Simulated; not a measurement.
GW calculation of NaCl

- system: NaCl (4 atoms in the cell)
- method: G0W0 on PBE, plane waves, PAW, no spin polarisation

The structure was built on a prototype by a generator. The geometry comes from this level: r2SCAN. It belongs to a series of runs on one base structure; here: bands and screening cutoff.

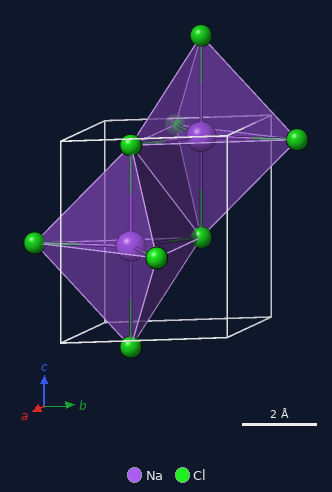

**Figure 1.** The structure as given in the input (polyhedral view of the cell of the calculation, seen slightly off an axis; polyhedra are completed across the faces of the cell).

Input
```yaml
crystal:
  lattice:
    - [4.7210750178, 0.0, 0.0]
    - [-2.3605375089, 4.0885708986, 0.0]
    - [0.0, 0.0, 5.5694823948]
  atoms:
    - { symbol: Na, position: [0.3333333333, 0.6666666667, -0.0624973391] }
    - { symbol: Na, position: [0.6666666667, 0.3333333333, 0.4375026609] }
    - { symbol: Cl, position: [0.3333333333, 0.6666666667, 0.4374973391] }
    - { symbol: Cl, position: [0.6666666667, 0.3333333333, 0.9374973391] }
kpoints:
  mp_grid: { grid: [6, 6, 2] }
hamiltonian:
  xc: pbe
scf:
  occupations: { method: fixed }
gw:
  n_empty_bands: 404
  ecut_chi: 140
  qp_bands: [v2, c2]
  qp_kpoints: band_edges
  screening: { model: contour_deformation }
```

Run on 2 threads of Arm Neoverse V2, 24 GiB of memory available, shared host.

Command:
```bash
dft run input.yaml --threads 2 --pin off --max-ram 3686MiB --backend cpu --events-out ev --progress --plain --runs-dir out
```

The program's output
```
Warning: the atoms were moved onto the symmetric positions of the space group found under crystal.symmetry.tolerance 1.0e-5 (fractional; no operation is sought that the atoms, as they stand in a round, miss by more than twice it, and no atom is moved by as much as it), and the run uses the moved positions. Before a round's move an operation carried an atom to 2.96e-5 Å from where it should land, the largest such distance. Atom 0 (counting from 0) moved farthest, by 1.48e-5 Å; the longest move in fractions of the cell, of whichever atom, is 0.26 of the tolerance, in 1 round. To run the atoms as typed, lower crystal.symmetry.tolerance until the operations that they miss are no longer found, or set crystal.symmetry.detect: false (a key that needs symmetry detection or time reversal refuses this as the deck is read). The positions used, in the order of the run's atom list: position: [0.3333333333333333, 0.6666666666666666, -0.0625]; position: [0.6666666666666666, 0.3333333333333333, 0.4375]; position: [0.3333333333333333, 0.6666666666666666, 0.4375]; position: [0.6666666666666666, 0.3333333333333333, 0.9375]; The lattice was moved too: crystal.lattice keeps the space group found at crystal.symmetry.tolerance 1.0e-5 only nearly: the operation that it misses by the most changes a squared length by the fraction 5.56e-12. The run uses the lattice that is a stretch of the typed one, with no rotation, onto the one that keeps every operation to a double's rounding (on a very oblique basis the stretch itself rounds by more); the deck's lattice vector that moved farthest moved by 7.58e-12 Å. To run the lattice as typed, set crystal.symmetry.detect: false, as for the atoms. crystal.lattice made exact, in Å and degrees: [[4.721075017807579, 0.0, 0.0], [-2.3605375089037897, 4.088570898593435, 0.0], [0.0, 0.0, 5.5694823948]]. Pasted over the deck's crystal.lattice, beside positions in fractional coordinates, it runs the same cell (given as lengths and angles, that cell in the form's own orientation, a rigid turn of the misfit's size from the one run here, for which a checkpoint.post_process_only pass over this run's state can be refused: where this run relaxes nothing, give such a pass this deck's own crystal.lattice, as typed; behind a relaxation, as crystal.lattice, the state's own cell, identity.cell in its checkpoint.json), and a matrix so pasted ends this notice, except on a very skew basis of the lattice, where the rounding of the pasted numbers themselves can read as a misfit: the cell is then moved again, and that move is told again. The lattice as run is in this notice's lattice.as_run_ang field (Run.prep()["deck_notices"] in Python, the deck_notice line of an events file, deck_notices of dft run --dry-run=json, or deck_notices in record.json in the deck's checkpoint.write directory).
Engine: dft, aarch64-unknown-linux-gnu
Pseudopotentials: kind: paw
Pseudopotential: Na, paw, valence charge 9, recommended cutoff 420 eV (normal), Na.paw
Pseudopotential: Cl, paw, valence charge 7, recommended cutoff 420 eV (normal), Cl.paw
Functional definition: PBE
  parameter kappa = 0.804
  parameter beta = 0.06672455060314922
  exchange = pbe_x(kappa = kappa, mu = beta*pi^2/3)
  correlation = pbe_c(beta = beta)
Crystal: 4 atoms, lattice volume = 107.505 Å³
Basis set: ecut = 420 eV, 2089 PW (Γ)
Bands: 20, of which v1, the nominal top of the filled ones, is band 16 counted from 1 (15 counted from 0)
Symmetry: 24 space group operations
Space group: P63/mmc (ITA 194), of the structure as read, at distance tolerance 4.8e-5 Å
k-points: 14 of 72
Non-local potential: Na, projectors of the file, l = 0: 3, l = 1: 2, l = 2: 1
Non-local potential: Cl, projectors of the file, l = 0: 2, l = 1: 2, l = 2: 2
PAW form: soft (Blöchl's): semilocal exchange-correlation on the pseudo side does not see the compensation charge
PAW one-centre angular grid: Na, 110 points (default); XC on 64 Gauss nodes
PAW one-centre angular grid: Cl, 110 points (default); XC on 64 Gauss nodes
Initial density: superposition of atomic densities (neutral atoms: chi_scale 0, normalization atom), corrected by the library's trained network
Initial wavefunctions: pseudopotential atomic-orbital guess
Functional: x = pbe(κ = 0.804, μ = 0.2195149727645171), c = pbe(β = 0.06672455060314922)
SCF iter   1: F=—  HF=-5138.976567 eV  |F-HF|=—  |Δ(HF+E_count)|=         —  Δρ=5.73e-4  dr2=2.93e-4  ethr=1.77e-3  ⟨swp⟩=4.3  Hψ=1041  notcnv=0  defer=26
preconditioner: auto → Resta (q_TF=auto, 2.229 Å⁻¹)  ε∞=2.0  [insulator: Δε(μ)=4.834 eV  Ē_g=19.287 eV  n_scr=20 (ndim 8)  ℏωp=19.0 eV  f_vac=0.209  ε∞_Penn≈2.0]
SCF iter   2: F=—  HF=-5138.973592 eV  |F-HF|=—  |Δ(HF+E_count)|=   2.98e-3  Δρ=3.52e-4  dr2=1.19e-4  ethr=9.16e-7  ⟨swp⟩=3.0  Hψ=720  notcnv=0  defer=28
SCF iter   3: F=—  HF=-5138.973579 eV  |F-HF|=—  |Δ(HF+E_count)|=   1.24e-5  Δρ=1.96e-4  dr2=3.79e-5  ethr=3.73e-7  ⟨swp⟩=2.1  Hψ=382  notcnv=0  defer=27
SCF iter   4: F=—  HF=-5138.973599 eV  |F-HF|=—  |Δ(HF+E_count)|=   2.00e-5  Δρ=6.37e-5  dr2=6.05e-6  ethr=1.18e-7  ⟨swp⟩=3.0  Hψ=527  notcnv=0  defer=12
SCF iter   5: F=—  HF=-5138.973610 eV  |F-HF|=—  |Δ(HF+E_count)|=   1.06e-5  Δρ=7.99e-5  dr2=5.36e-6  ethr=1.89e-8  ⟨swp⟩=2.0  Hψ=391  notcnv=0  defer=28
SCF iter   6: F=—  HF=-5138.973608 eV  |F-HF|=—  |Δ(HF+E_count)|=   1.40e-6  Δρ=3.87e-5  dr2=1.22e-6  ethr=1.67e-8  ⟨swp⟩=2.2  Hψ=369  notcnv=0  defer=28
SCF iter   7: F=-5138.973608 eV  HF=-5138.973608 eV  |F-HF|=5.13e-8  |Δ(HF+E_count)|=   3.83e-7  Δρ=8.98e-6  dr2=7.26e-8  ethr=3.13e-10  ⟨swp⟩=4.1  Hψ=1226  notcnv=0
SCF 1 converged in 7 iterations: F = -5138.973608 eV  dr2 = 7.26e-8
  greatest PAW one-centre occupation: 0.999 electrons in one spin orbital (limit 2), on the Na atom at site 1 (counted from 0), in its partial waves of l = 0
```

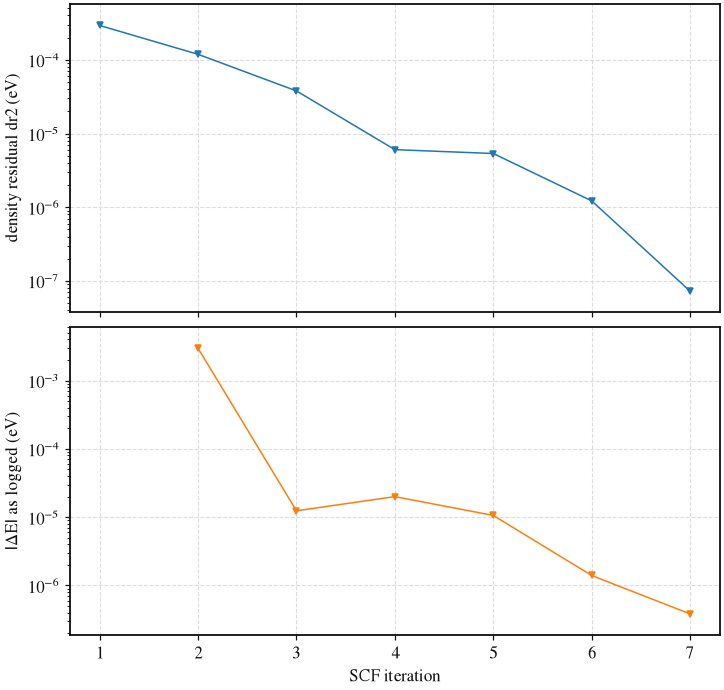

**Figure 2.** Convergence of the self-consistent field: density residual dr2 and size of the energy change against the SCF iteration. The residual falls at every step.

```
NSCF: frozen V_eff on 14 k-points
G₀W₀ screening: q 1/14
G₀W₀ screening: q 2/14 (q-point 11)
G₀W₀ screening: q 3/14 (q-point 12)
G₀W₀ screening: q 4/14 (q-point 3)
G₀W₀ screening: q 5/14 (q-point 4)
G₀W₀ screening: q 6/14 (q-point 5)
G₀W₀ screening: q 7/14 (q-point 6)
G₀W₀ screening: q 8/14 (q-point 9)
G₀W₀ screening: q 9/14 (q-point 10)
G₀W₀ screening: q 10/14 (q-point 7)
G₀W₀ screening: q 11/14 (q-point 8)
G₀W₀ screening: q 12/14 (q-point 13)
G₀W₀ screening: q 13/14 (q-point 14)
G₀W₀ screening: q 14/14 (q-point 2)
G₀W₀ self-energy: k 1/14
G₀W₀ self-energy: k 2/14
G₀W₀ self-energy: k 3/14
G₀W₀ self-energy: k 4/14
G₀W₀ self-energy: k 5/14
G₀W₀ self-energy: k 6/14
G₀W₀ self-energy: k 7/14
G₀W₀ self-energy: k 8/14
G₀W₀ self-energy: k 9/14
G₀W₀ self-energy: k 10/14
G₀W₀ self-energy: k 11/14
G₀W₀ self-energy: k 12/14
G₀W₀ self-energy: k 13/14
G₀W₀ self-energy: k 14/14
SCF converged after 7 iterations
Free energy (F): -5138.973608 eV
Harris-Foulkes:  -5138.973608 eV  (|F-HF|=5.13e-8)
Internal energy: -5138.973608 eV  (E = F + TS)
E sigma→0 (E₀):  -5138.973608 eV
Fermi energy:    -0.151891 eV
--- Per-component energies (eV) ---
  E_band       = -509.594217
  E_kinetic    = 566.228915
  E_local      = -3420.559528  (includes V_loc(G=0)·N_el)
  E_nonlocal   = 287.254069
  E_hartree    = 1238.816403
  E_xc         = -294.096556
  E_vxc        = -346.618466  (∫ρ·V_xc dr)
  E_paw        = -1845.092328  (= ΣΔE_a)
  E_vpaw       = -73.525103  (= ΣTr[D̂ρ^β])
  E_aug_tail   = 0.000135  (compensation charges beyond the density's cutoff)
  E_ewald      = -1671.524719
  E_smearing   = -0.000000  (= −TS)
  E_closure    = -0.000000  (closes the sum)
  Σ components = -5138.973608   (vs F -5138.973608, Δ=0.00e0)
--- Band table (eV; the first three rows and the last of 14) ---
  k-point 0: bands = ["-49.0891", "-49.0880", "-21.0162", "-21.0162", "-21.0156", "-21.0084", "-21.0084", "-20.9953", "-12.7058", "-12.3509", "-1.6292", "-0.9354", "-0.9354", "-0.4718", "-0.4718", "-0.1519", "4.6846", "7.4896", "9.5931", "9.5931"]
  k-point 1: bands = ["-49.0886", "-49.0886", "-21.0123", "-21.0123", "-21.0123", "-21.0123", "-21.0081", "-21.0081", "-12.5141", "-12.5141", "-1.1190", "-1.1190", "-0.7108", "-0.7108", "-0.7108", "-0.7108", "6.4713", "6.4713", "9.4778", "9.4778"]
  k-point 2: bands = ["-49.0891", "-49.0881", "-21.0176", "-21.0168", "-21.0143", "-21.0104", "-21.0083", "-20.9964", "-12.6722", "-12.3587", "-1.5437", "-1.0585", "-1.0010", "-0.6301", "-0.4387", "-0.2427", "5.1872", "7.8414", "8.8939", "9.9130"]
  k-point 13: bands = ["-49.0885", "-49.0885", "-21.0274", "-21.0274", "-21.0144", "-21.0144", "-20.9993", "-20.9993", "-12.4493", "-12.4493", "-1.6875", "-1.6875", "-1.0324", "-1.0324", "-0.2871", "-0.2871", "7.9144", "7.9144", "8.6570", "8.6570"]
--- G₀W₀: contour deformation, 6 samples at zero and on the imaginary axis and 1 off it, 72 q-points, 404 empty bands' worth ---
  eigenvalues of the whole cell's RPA ε∞ on this k-mesh (on a slab, of 1 + 4πα/V) = 2.0306, 2.0306, 2.1334; static W/v taken at q = 0 is 0.471347
  gw.qp_kpoints: band_edges: 14 of 14 stored k-points solved, in 1 pass; an edge of the gap read off the rows below is read off those points alone
    ik  band        ε_KS         Σx   Σc(E_QP)       V_xc       Z   E_QP_lin       E_QP  E_QP is
     0    15     -0.4718   -20.6431     2.3111   -16.1827  0.8003    -2.6830    -2.6210  root
     0    16     -0.1519   -21.1721     2.2738   -16.7927  0.8012    -2.3139    -2.2575  root
     0    17      4.6846    -4.0053    -2.7504    -7.4875  0.8704     5.4203     5.4164  root
     0    18      7.4896    -3.9679    -2.9970    -8.1372  0.8660     8.6736     8.6619  root
     1    15     -0.7108   -20.4817     2.3828   -15.9091  0.7986    -2.9685    -2.9006  root
     1    16     -0.7108   -20.4817     2.3828   -15.9091  0.7986    -2.9685    -2.9006  root
     1    17      6.4713    -4.5241    -2.8420    -8.2013  0.8616     7.3123     7.3065  root
     1    18      6.4713    -4.5241    -2.8420    -8.2013  0.8616     7.3123     7.3065  root
     2    15     -0.4387   -20.7304     2.3115   -16.2731  0.8002    -2.6461    -2.5846  root
     2    16     -0.2427   -21.0533     2.2920   -16.6412  0.8009    -2.4207    -2.3627  root
     2    17      5.1872    -4.4846    -2.7805    -8.0398  0.8660     5.9664     5.9619  root
     2    18      7.8414    -4.1971    -3.0510    -8.4655  0.8631     9.0719     9.0588  root
     3    15     -0.5780   -20.5637     2.3467   -16.0462  0.7995    -2.8137    -2.7488  root
     3    16     -0.5780   -20.5637     2.3467   -16.0462  0.7995    -2.8137    -2.7488  root
     3    17      6.6976    -4.3565    -2.8436    -8.0266  0.8612     7.5300     7.5241  root
     3    18      6.6976    -4.3565    -2.8436    -8.0266  0.8612     7.5300     7.5241  root
     4    15     -0.4764   -20.7567     2.3401   -16.2609  0.8001    -2.6947    -2.6321  root
     4    16     -0.3951   -20.8373     2.3120   -16.3832  0.8002    -2.5983    -2.5372  root
     4    17      6.3008    -4.8038    -2.8620    -8.5141  0.8596     7.1551     7.1490  root
     4    18      7.8459    -3.6183    -2.9568    -7.6246  0.8640     8.9052     8.8954  root
     5    15     -0.4519   -20.6322     2.3169   -16.1596  0.8003    -2.6701    -2.6076  root
     5    16     -0.4519   -20.6322     2.3169   -16.1596  0.8003    -2.6701    -2.6076  root
     5    17      7.0651    -3.7617    -2.8123    -7.3810  0.8629     7.8778     7.8722  root
     5    18      7.0651    -3.7617    -2.8123    -7.3810  0.8629     7.8778     7.8722  root
     6    15     -0.6660   -20.5168     2.3793   -15.9541  0.7994    -2.9159    -2.8494  root
     6    16     -0.3799   -20.8734     2.3124   -16.4198  0.8002    -2.5820    -2.5211  root
     6    17      7.1057    -3.2834    -2.6959    -6.6999  0.8644     7.8310     7.8264  root
     6    18      7.4410    -5.1717    -3.1619    -9.4914  0.8557     8.6113     8.5989  root
     7    15     -0.4128   -20.6385     2.3070   -16.1801  0.8006    -2.6261    -2.5643  root
     7    16     -0.4128   -20.6385     2.3070   -16.1801  0.8006    -2.6261    -2.5643  root
     7    17      7.1866    -3.4418    -2.7896    -7.0410  0.8648     8.0018     7.9961  root
     7    18      7.1866    -3.4418    -2.7896    -7.0410  0.8648     8.0018     7.9961  root
     8    15     -0.4318   -20.7475     2.3163   -16.2817  0.8002    -2.6431    -2.5812  root
     8    16     -0.4069   -20.8474     2.3261   -16.3760  0.8003    -2.6134    -2.5522  root
     8    17      6.0022    -4.8669    -2.8469    -8.5486  0.8605     6.8428     6.8370  root
     8    18      8.2566    -3.6031    -2.9699    -7.5876  0.8608     9.2809     9.2711  root
     9    15     -0.4461   -20.7058     2.3203   -16.2325  0.8001    -2.6613    -2.5991  root
     9    16     -0.4461   -20.7058     2.3203   -16.2325  0.8001    -2.6613    -2.5991  root
     9    17      7.0380    -4.0007    -2.8336    -7.6438  0.8613     7.8532     7.8474  root
     9    18      7.0380    -4.0007    -2.8336    -7.6438  0.8613     7.8532     7.8474  root
    10    15     -0.6589   -20.5479     2.3806   -15.9845  0.7993    -2.9082    -2.8418  root
    10    16     -0.4331   -20.7548     2.3226   -16.2781  0.8003    -2.6494    -2.5871  root
    10    17      7.0420    -4.2625    -2.8228    -7.8811  0.8583     7.8436     7.8378  root
    10    18      7.7951    -4.5233    -3.0807    -8.7097  0.8576     8.9122     8.9007  root
    11    15     -0.3491   -20.8116     2.3015   -16.3704  0.8004    -2.5493    -2.4888  root
    11    16     -0.3491   -20.8116     2.3015   -16.3704  0.8004    -2.5493    -2.4888  root
    11    17      7.4087    -3.5636    -2.8145    -7.1800  0.8621     8.2163     8.2106  root
    11    18      7.4087    -3.5636    -2.8145    -7.1800  0.8621     8.2163     8.2106  root
    12    15     -0.8996   -20.3073     2.4388   -15.6508  0.7980    -3.1893    -3.1173  root
    12    16     -0.4774   -20.6606     2.3341   -16.1597  0.8003    -2.7079    -2.6442  root
    12    17      7.3839    -3.4582    -2.7154    -6.8564  0.8601     8.0709     8.0666  root
    12    18      8.1221    -2.6301    -2.8582    -6.3671  0.8656     9.0074     9.0008  root
    13    15     -0.2871   -20.9196     2.2919   -16.4980  0.8005    -2.4760    -2.4167  root
    13    16     -0.2871   -20.9196     2.2919   -16.4980  0.8005    -2.4760    -2.4167  root
    13    17      7.9144    -3.3912    -2.7935    -6.9122  0.8584     8.6470     8.6419  root
    13    18      7.9144    -3.3912    -2.7935    -6.9122  0.8584     8.6470     8.6419  root
```

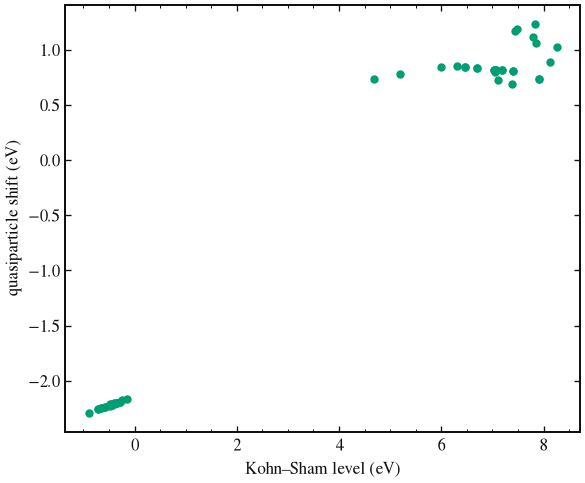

**Figure 3.** Quasiparticle corrections (linearised) against the Kohn–Sham levels, for the bands and k-points computed. On this mesh the gap goes from 4.84 to 7.67 eV.

Summary

- outcome: converged
- space group (tolerance 0.01 Å): P6₃/mmc (194)
- electrons treated: 32
- free energy: −5138.9736 eV
- Fermi energy: −0.152 eV
- gap on the k-point mesh: 4.84 eV
- quasiparticle gap on the mesh: 7.67 eV
- wall time: 6.6 min (CPU time 13 min)
- peak memory: 0.93 GiB

The GW levels are not extrapolated in basis or mesh. Warnings of the run: the structure was made exactly symmetric.
